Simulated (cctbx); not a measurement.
# Bonding in the diffraction of TiAl

TiAl in the tetragonal space group P4/mmm, a = 2.832 Å and c = 4.070 Å. Static structure factors of the conventional cell, from a PBE density from GPAW (a 900 eV cutoff and 17 × 17 × 12 k-points), are set against those of free spherical atoms at the same places. The right panel gives the relative changes of the structure factors for X-rays and for electrons, without the weakest reflections.

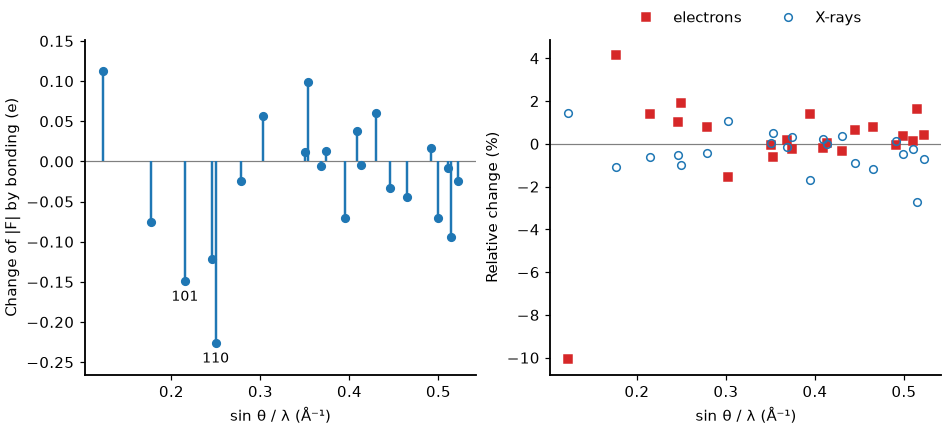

Among the reflections shown the largest change is on 110: |F| goes from 23.00 to 22.77 e, a change of −1.0 %. Electrons feel the nuclei and the electrons together, and at low angles the two nearly cancel, so the same change of density weighs more: for electrons the structure factor of 001 changes by −10.1 %, for X-rays by 1.4 %.

| reflection | d (Å) | free atoms (e) | crystal (e) | change (e) |
| --- | --- | --- | --- | --- |
| 001 | 4.070 | 7.89 | 8.01 | 0.112 |
| 100 | 2.832 | 7.16 | 7.09 | −0.076 |
| 101 | 2.325 | 24.47 | 24.32 | −0.149 |
| 002 | 2.035 | 23.16 | 23.04 | −0.121 |
| 110 | 2.002 | 23.00 | 22.77 | −0.226 |
| 111 | 1.797 | 5.65 | 5.62 | −0.025 |
| 102 | 1.653 | 5.29 | 5.35 | 0.057 |
| 112 | 1.427 | 19.24 | 19.25 | 0.012 |

The structure is taken as given: this run doesn't tell whether it is the form that the compound takes at room conditions.

Unless a measurement is named, the values are calculated.

Wall times in the study that this comes from, which may hold more runs than are used here (TiAl), on shared hosts:

| program | run | level | atoms | k-mesh | cutoff | hardware | wall time |
| --- | --- | --- | --- | --- | --- | --- | --- |
| GPAW | SCF and density | PBE | 2 | 17×17×12 | 900 eV | 4 MPI ranks of Arm Neoverse N1 | 51 s |
| cctbx | structure factors | – | – | – | – | 1 thread of Arm Neoverse N1 | 0.7 s |

Each time is that of one step. Some steps read the files of earlier runs, which need not all be listed here.
